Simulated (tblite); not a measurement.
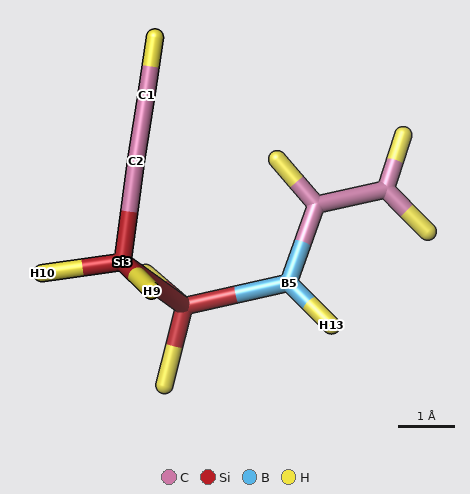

**Figure 1.** The input geometry (stick view, seen at a tilt; atoms are numbered from 1 in the order of the input).

# Frequency calculation, with input and output: C₄H₉BSi₂

System: C₄H₉BSi₂, SMILES C#C[SiH2][SiH2]BC=C.
Method: GFN2-xTB harmonic vibrations, gas phase (tblite 0.8.0).

It belongs to a series of runs on one base structure; here: SiH2 inserted into a C-Si bond.

The input
```
{"job": {"kind": "ir", "xc": "GFN2-xTB", "basis": "xTB"}, "charge": 0, "multiplicity": 1}
C      1.418596     0.368426     2.749482
C      1.819489     0.026281     1.668261
Si     2.351119    -0.527646    -0.016459
Si     0.457444    -1.269238    -1.170722
B     -0.800324     0.205740    -1.309522
C     -1.716635     0.547025    -0.116616
C     -2.880361     1.192349    -0.227824
H      1.084298     0.671842     3.700656
H      3.009354     0.640226    -0.623438
H      3.391938    -1.538973     0.211581
H      0.948083    -1.853698    -2.436580
H     -0.014762    -2.456609    -0.429446
H     -0.852963     0.894471    -2.260510
H     -1.448452     0.194399     0.876474
H     -3.229918     1.557400    -1.181301
H     -3.544504     1.356951     0.607896
```

The first line tells a small driver script what to run in tblite; the rest is the geometry in Å.

Run on 1 CPU thread, shared host.

Launched with:
```bash
OMP_NUM_THREADS=1 python <driver script> task.json out
```

What the program printed
```
mode    cm-1     km/mol
  1      17.3      0.05
  2      31.8      0.03
  3      56.4      1.77
  4      84.1      1.74
  5     111.3      6.91
  6     183.6      1.45
  7     206.6      1.52
  8     253.0     12.84
  9     304.8      9.70
 10     374.3     31.20
 11     405.5     36.67
 12     430.0      4.56
 13     480.4      3.42
 14     549.7     11.59
 15     563.0     16.37
 16     592.8    185.32
 17     634.4    143.87
 18     673.5     18.55
 19     676.7     62.55
 20     683.7     39.87
 21     695.7    322.78
 22     722.0     13.56
 23     803.8    266.87
 24     856.0    259.19
 25     915.1      7.42
 26     922.1     11.52
 27    1033.2     14.16
 28    1069.6     25.77
 29    1083.2     18.38
 30    1308.7      1.56
 31    1414.4      2.23
 32    1624.7     24.29
 33    2125.1    456.15
 34    2134.7    146.54
 35    2174.9    550.47
 36    2197.6    186.49
 37    2202.2     82.12
 38    2599.4    123.64
 39    3000.5     39.71
 40    3070.5     36.70
 41    3095.8     43.21
 42    3346.1      2.29
```

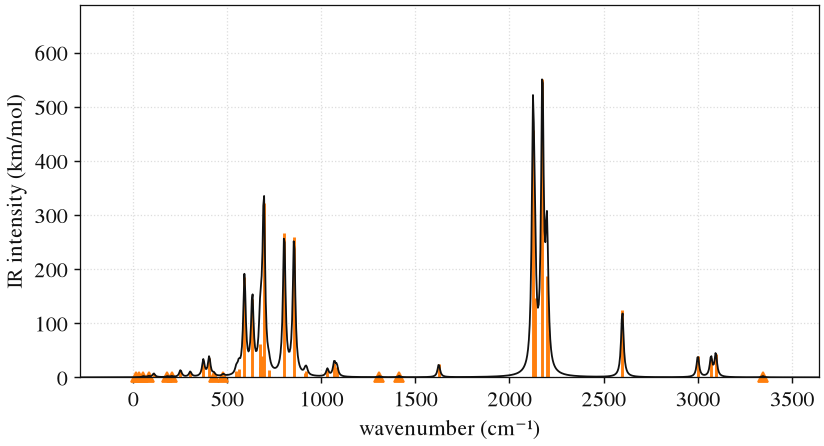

**Figure 2.** Harmonic infrared spectrum, unscaled: sticks (degenerate modes added up, dark ones marked on the axis) with a Lorentzian envelope of 16 cm⁻¹ full width, scaled to the tallest stick. 42 modes from 17 to 3346 cm⁻¹, none imaginary. The strongest line is at 2175 cm⁻¹ (550 km/mol).

Key numbers

| quantity | value |
| --- | --- |
| outcome | converged |
| total energy | −481.2453 eV |
| zero-point energy | 65.3430 kcal/mol |
| peak memory | 0.18 GiB |

Timing: the GFN2-xTB harmonic vibrations run behind this (16 atoms in its input) took 0.43 s of wall time on one thread of AMD EPYC 9B45. The machine was shared with other jobs, which can slow a run.
